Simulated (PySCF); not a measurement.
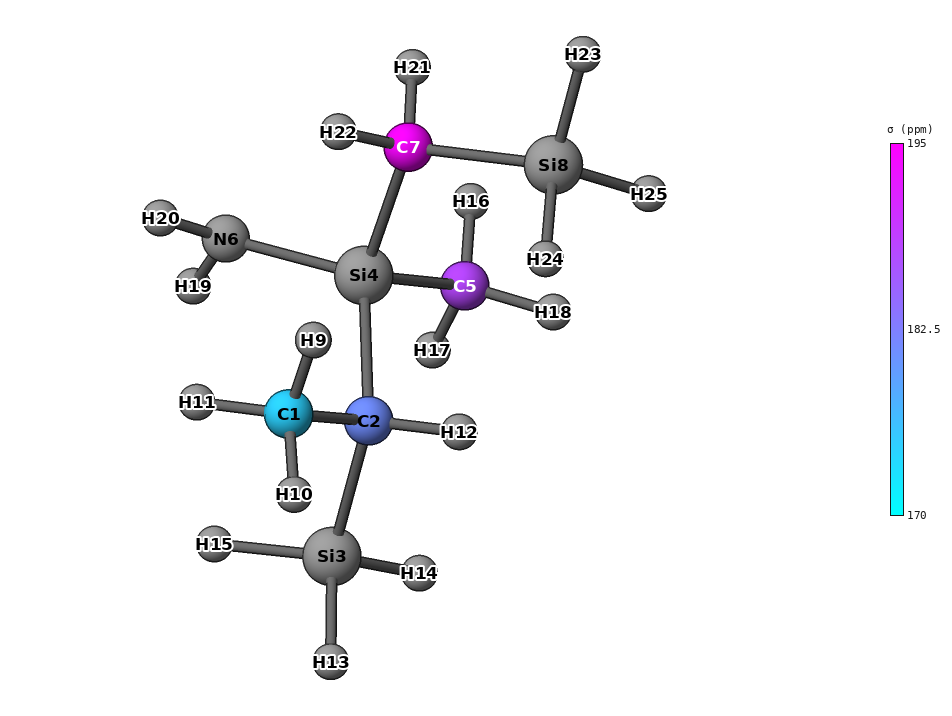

Atoms are coloured by their isotropic NMR shieldings (C only, the others grey). The computed structure is the end point of a GFN2-xTB optimisation. No frequency run is at hand to confirm it as a minimum. Level of theory: GIAO PBE0/pcSseg-1 NMR shielding, non-relativistic, gas phase (PySCF 2.14.0).

Q: Which C atom is the most shielded (lowest chemical shift)?

A: C7 (194.3 ppm).

Q: Which C atom is the least shielded (highest chemical shift)?

A: C1 (174.4 ppm).

Q: How wide is the range of C shifts?

A: 19.9 ppm.

List the isotropic NMR shieldings of the C atoms.

| atom | σ (ppm) |
| --- | --- |
| C1 | 174.4 |
| C2 | 181.1 |
| C5 | 188.0 |
| C7 | 194.3 |

The geometry is semi-empirical. Around Si such bond lengths and angles can be off by a tenth of an ångström or more and by several degrees, and values that hang on the shape move with them.

Timing: the PBE0/pcSseg-1 NMR shielding run behind this (25 atoms in its input) took 1.8 min on one thread of Arm Neoverse N1, with a peak memory of 1.1 GiB. The host was shared, so the time is rough.
